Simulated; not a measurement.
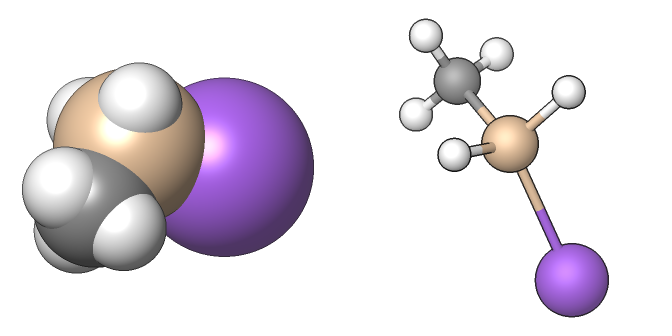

Figure made from data computed with an electronic-structure code.

Both panels show the same species. Colours: carbon grey, silicon light orange, sodium purple, hydrogen white.

Geometry: moved along internal coordinates away from the minimum.

Question: What is the molecular formula?

Answer: CH₅NaSi, 8 atoms: 1 carbon, 5 hydrogen, 1 sodium and 1 silicon.

Question: Name some functional groups or characteristic bonds that it holds.

Answer: Among them: Si–H bond.

Question: Give a SMILES string for it.

Answer: C[SiH2][Na]

Question: How many bonds of each kind are drawn?

Answer: 3 C–H, 2 Si–H, 1 C–Si, 1 Na–Si.

Timing: the run behind this (8 atoms in its input) took 2.7 s (wall time) on 2 threads (processor not recorded). The program was a development build.
